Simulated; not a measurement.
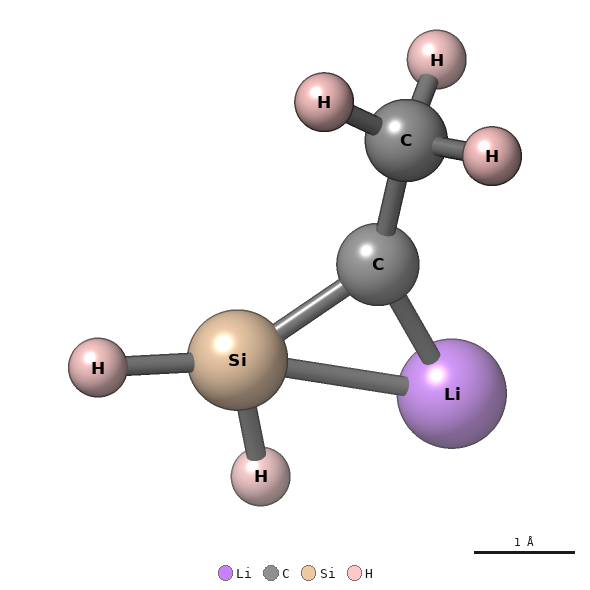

Distant atoms are faded towards the background colour. The computed structure is the end point of a PBE0-D4/def2-TZVP optimisation. No frequency run is at hand to confirm it as a minimum. Masses are those of the most abundant isotopes; constants are for the rigid equilibrium geometry.

Classify the rotor and give the rotational constants (MHz).

An asymmetric top (Cs): A = 12203, B = 4981, C = 3614 MHz. Ray's parameter κ is −0.68, nearer the prolate limit.

The PBE0-D4/def2-TZVP relaxation behind this (9 atoms in its input) took 86 s of wall time on 2 threads of Arm Neoverse V1. The host was shared with other jobs. The program was a development build.
